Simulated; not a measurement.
# Bands of 1T-SiS₂ monolayer along high-symmetry lines

1T-SiS₂ monolayer, a = 3.279 Å in the plane. These bands were computed with r²SCAN (a plane-wave cutoff of 500 eV and 18 × 18 × 1 k-points). Zero is the top of the valence band.

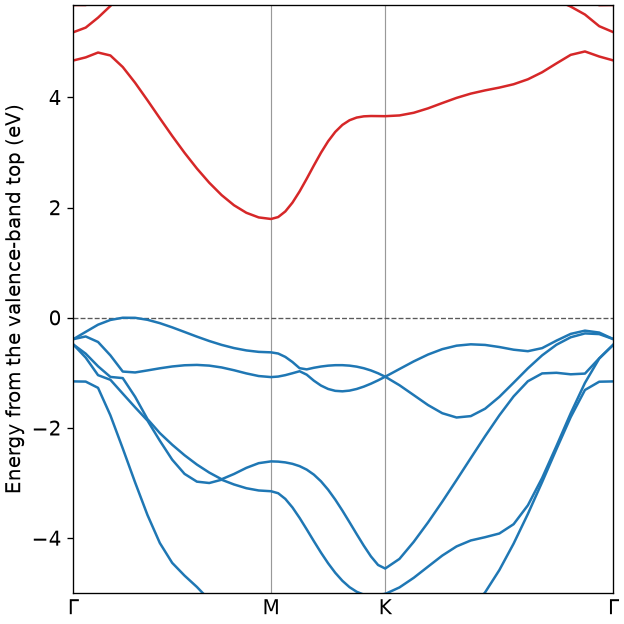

## Questions

1. Where on the path does the valence band peak?
2. Where does the lowest empty state lie?
3. Is the gap on this path direct, and how large is it?

## Answers

1. Between Γ and M (about 25 % of the way from Γ).
2. At M.
3. Indirect, 1.79 eV; the smallest vertical gap is 2.42 eV.

The run (SCF, bands and DOS, r2SCAN-D4, SiS2, 3 atoms, k-mesh 18×18×1, cutoff 500 eV) took 31 s on 2 threads of Intel Xeon Platinum 8223CL at 3.00GHz (Skylake/Cascade Lake), shared host.
